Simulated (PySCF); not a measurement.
# C$_{3}$H$_{8}$FN$_{2}$Si (doublet): what the fields show

```yaml
atoms:
  - { symbol: C, position_ang: [-2.0164, -0.5866, 0.1898] }
  - { symbol: C, position_ang: [-0.6544, -0.2150, -0.2745] }
  - { symbol: C, position_ang: [-0.1752, 1.2004, -0.2449] }
  - { symbol: N, position_ang: [1.2722, 1.1602, -0.2284] }
  - { symbol: Si, position_ang: [1.9271, -0.3760, 0.1039] }
  - { symbol: F, position_ang: [3.0189, -0.8652, -0.9738] }
  - { symbol: N, position_ang: [0.3995, -1.1129, -0.1953] }
  - { symbol: H, position_ang: [-2.7522, 0.1005, -0.2245] }
  - { symbol: H, position_ang: [-2.2681, -1.5973, -0.1285] }
  - { symbol: H, position_ang: [-2.1072, -0.5497, 1.2851] }
  - { symbol: H, position_ang: [-0.5774, 1.7283, 0.6402] }
  - { symbol: H, position_ang: [-0.5172, 1.7579, -1.1302] }
  - { symbol: H, position_ang: [1.7292, 2.0505, -0.1498] }
  - { symbol: H, position_ang: [2.5633, -0.6069, 1.3884] }
  - { symbol: H, position_ang: [0.1535, -2.0804, -0.0795] }
```

Geometry: GFN2-xTB.

Computed with UKS B3LYP, pcH-1 on C F H N Si, non-relativistic, mean-field spin-orbit, GIAO in PySCF.

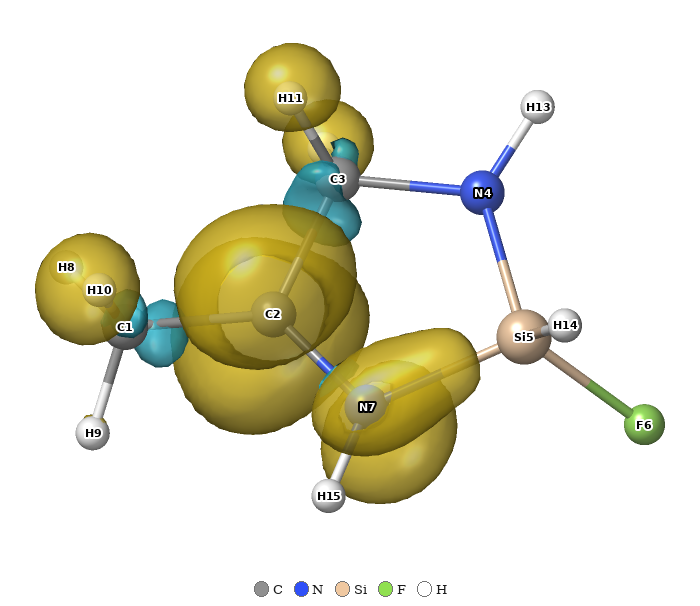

Figure 1. Isosurfaces of the spin density at +0.02 (yellow) and −0.02 e/Å³ (cyan), seen at a tilt.

Q: Which atoms carry the spin?

A: The unpaired spin (1 electron) lies mostly on C2 (about 0.6) and N7 (about 0.2), in electrons by Hirshfeld's partition.

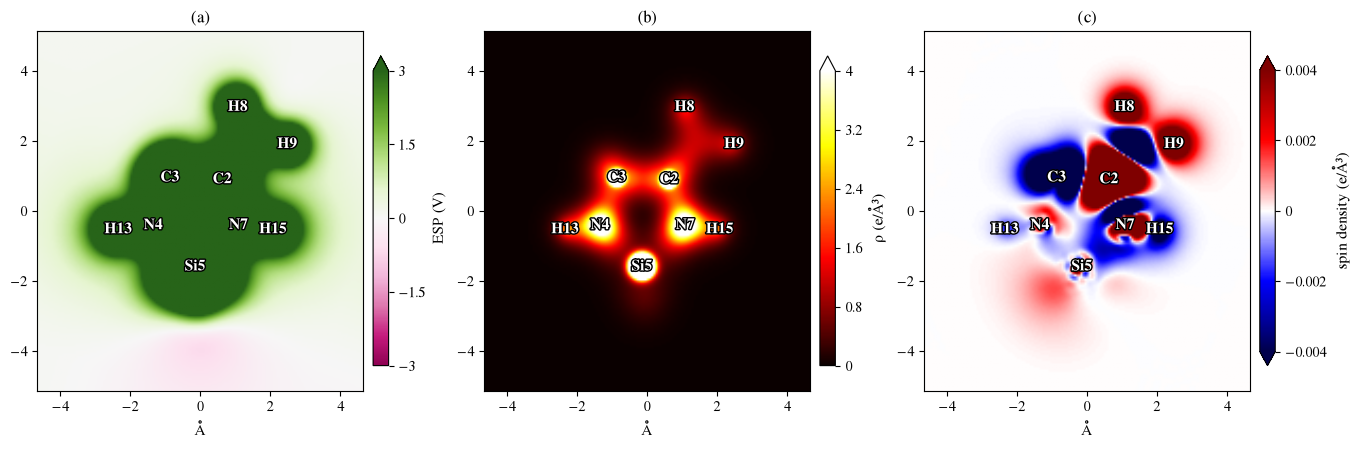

Figure 2. (a) molecular electrostatic potential; (b) total electron density; (c) spin density (α minus β) on the plane of atoms C3, C2 and N7.

Q: Describe what can be read from this map.

A:
- The section cuts through C, N, Si and H sites.
- C–N (1.39 Å): ρ at the midpoint is about 2.1 e/Å³.
- C–C (1.49 Å): the density is about 1.8 e/Å³ at the midpoint.
- Si–N (1.70 Å): ρ is about 1.1 e/Å³ halfway.
- N–H (1.00 Å): ρ is about 2.9 e/Å³ halfway.
- C–N (1.45 Å): the density is about 1.9 e/Å³ at the midpoint.
- In this plane, outside the dense part of the molecule, the potential is most negative (−0.7 V) near F6, which lies off the plane.

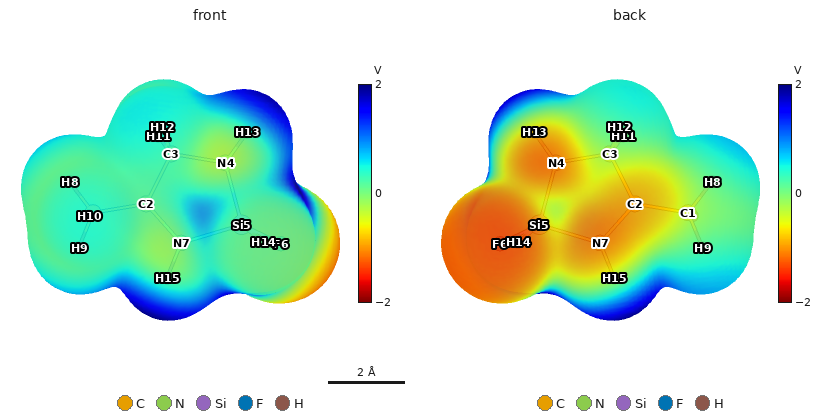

Figure 3. The molecular electrostatic potential painted on the density surface at 0.002 e/bohr³, seen from the front and from behind; the colour scale runs from red (negative) to blue (positive).

Q: Which sites attract a positive test charge, and which a negative one?

A: A positive charge is drawn to the negative regions and a negative charge to the positive ones. The most negative region (about −1.3 V, or −30 kcal/mol for a unit charge) lies over F6, the most positive (about +1.9 V, or +44 kcal/mol for a unit charge) over Si5 and H15.

Run time: the PySCF run behind this (15 atoms in its input) took 80 s of wall time on one thread of Arm Neoverse V2, with a peak memory of 0.96 GiB. The host was shared with other jobs.
